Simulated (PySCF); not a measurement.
**C6H8CuN (Cu(py)Me): density, localisation and related maps**

```yaml
atoms:
  - { symbol: Cu, position_ang: [0.0160, -0.0005, -1.8736] }
  - { symbol: N, position_ang: [-0.0005, -0.0009, 0.0708] }
  - { symbol: C, position_ang: [0.0413, 1.1505, 0.7558] }
  - { symbol: C, position_ang: [0.0330, 1.1942, 2.1447] }
  - { symbol: C, position_ang: [-0.0214, -0.0034, 2.8539] }
  - { symbol: C, position_ang: [-0.0654, -1.1996, 2.1423] }
  - { symbol: C, position_ang: [-0.0532, -1.1531, 0.7531] }
  - { symbol: H, position_ang: [0.0825, 2.0659, 0.1602] }
  - { symbol: H, position_ang: [0.0695, 2.1571, 2.6571] }
  - { symbol: H, position_ang: [-0.0294, -0.0039, 3.9464] }
  - { symbol: H, position_ang: [-0.1083, -2.1637, 2.6519] }
  - { symbol: H, position_ang: [-0.0867, -2.0678, 0.1559] }
  - { symbol: C, position_ang: [0.0222, -0.0012, -3.7806] }
  - { symbol: H, position_ang: [-1.0021, 0.0554, -4.1912] }
  - { symbol: H, position_ang: [0.4837, -0.9187, -4.1877] }
  - { symbol: H, position_ang: [0.5844, 0.8558, -4.1927] }
```

Geometry: PBE0-D3(BJ)/def2-SVP.

The calculation used CAM-B3LYP/def2-SVPD, SCF density, gas phase (PySCF 2.14.0).

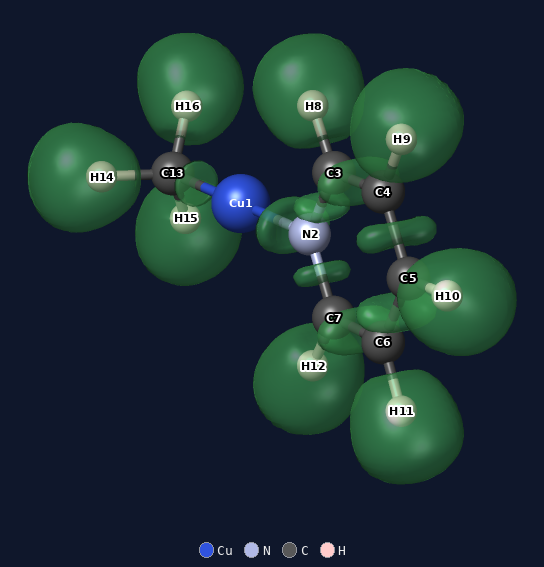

Figure 1. Isosurface of the ELF at 0.85 (green), seen at an oblique angle. Core shells and regions of very low density are left out.

What do the ELF domains correspond to?

Answer. The ELF exceeds this value in four regions between bonded C–C atoms (shared pairs), two regions between bonded C–N atoms (shared pairs), eight regions around hydrogen nuclei, one lobe of the valence shell of C pointing towards Cu (polar bonds) and one lobe of the valence shell of N pointing towards Cu. Along the contacts the grid gives the following. C–N (1.34 Å): the ELF peaks at about 0.90 between the atoms (a covalent bond). C–C (1.39 Å): the ELF peaks at about 0.95 between the atoms; localised, covalent bonding.

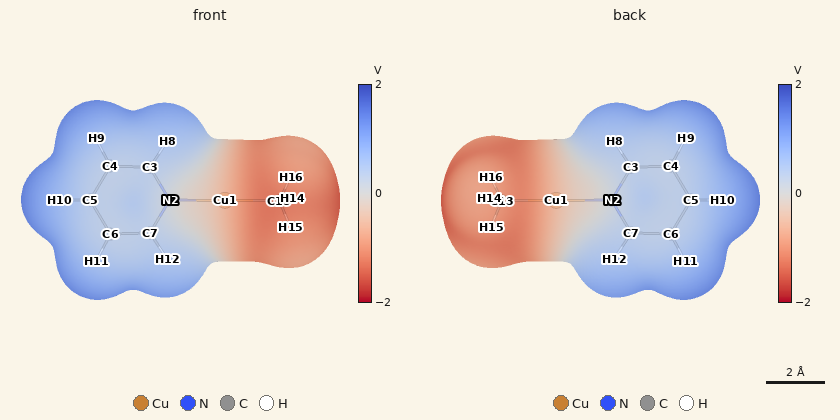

Figure 2. The molecular electrostatic potential painted on the density surface at 0.001 e/bohr³, seen from the front and from behind; the colour scale runs from red (negative) to blue (positive).

Describe the electrostatic potential map.

Answer. The most negative region (about −1.5 V) lies over C13, the most positive (about +1.4 V) over H10.

What dipole moment does the calculation give?

Answer. Its dipole moment is 8.11 D.

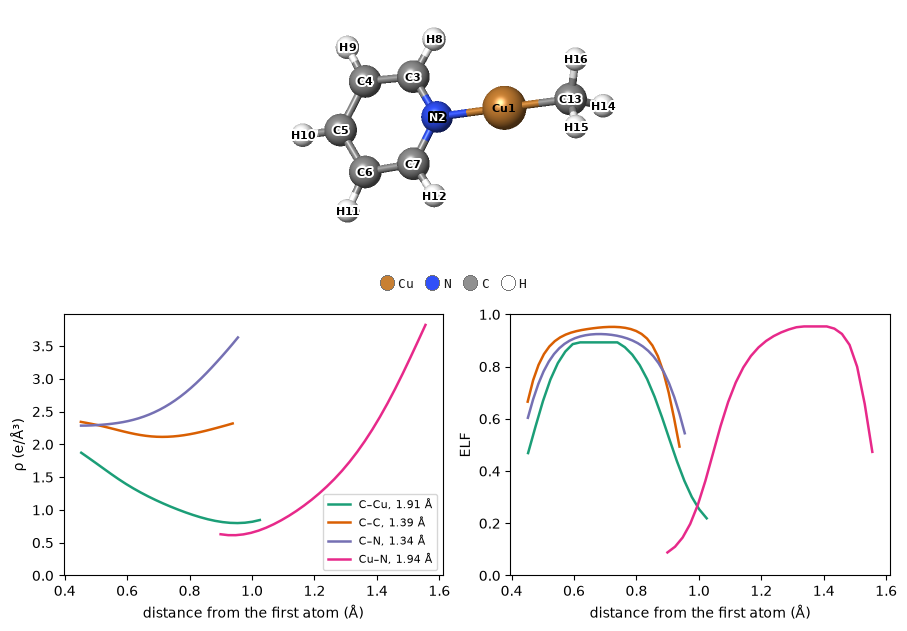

Figure 3. Electron density and ELF along straight lines between neighbouring atoms. The curves leave out the atomic cores. The structure is drawn too.

What can be read from the curves?

Answer. C–Cu (1.91 Å): ρ at the midpoint is about 0.8 e/Å³; the ELF peaks at about 0.90 in the valence shell of C, 0.6 Å from its nucleus, and is about 0.35 at the midpoint.
C–C (1.39 Å): ρ is about 2.1 e/Å³ halfway; the ELF peaks at about 0.95 between the atoms: localised, covalent bonding.
C–N (1.34 Å): ρ at the midpoint is about 2.5 e/Å³; the ELF peaks at about 0.90 between the atoms (localised, covalent bonding).
Cu–N (1.94 Å): ρ at the midpoint is about 0.63 e/Å³; the ELF peaks at about 0.95 in the valence shell of N, 0.6 Å from its nucleus, and is about 0.20 at the midpoint.

Cost: the TDDFT CAM-B3LYP/def2-SVPD run behind this (16 atoms in its input) took 1.8 min of wall time on one thread of Arm Neoverse V1, with a peak memory of 1.3 GiB. The host was shared with other jobs, which can slow a run.
